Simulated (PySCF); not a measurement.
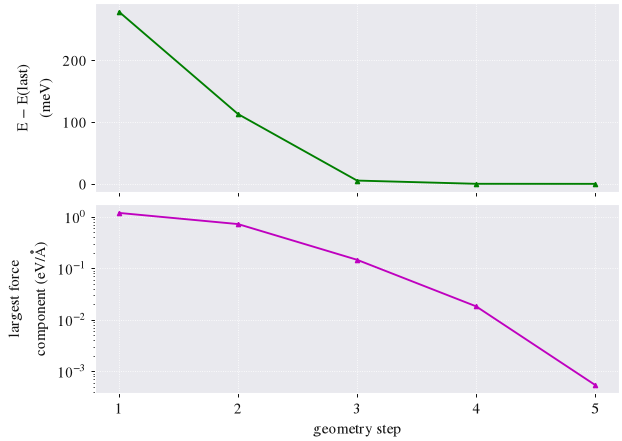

History of a geometry optimisation. The start has point group D4h, which is kept. A held symmetry can leave a saddle point.

- system: ScH4- molecule (charge −1)
- method: RKS-based PBE0, Sc def2-TZVPD, H def2-TZVPD; non-relativistic Hamiltonian; density fitting in PySCF 2.14.0

Q: How did it end, and what did it gain?

A: The optimisation met its thresholds at geometry 5, counting the start as the first. The energy fell by about 280 meV from the first step to the last. The largest force component goes from about 1.2 eV/Å at the start to 5 × 10⁻⁴ eV/Å at the end.

Time and hardware: the PySCF run behind this (5 atoms in its input) needed 3.1 s of wall time on 4 threads (processor not recorded).
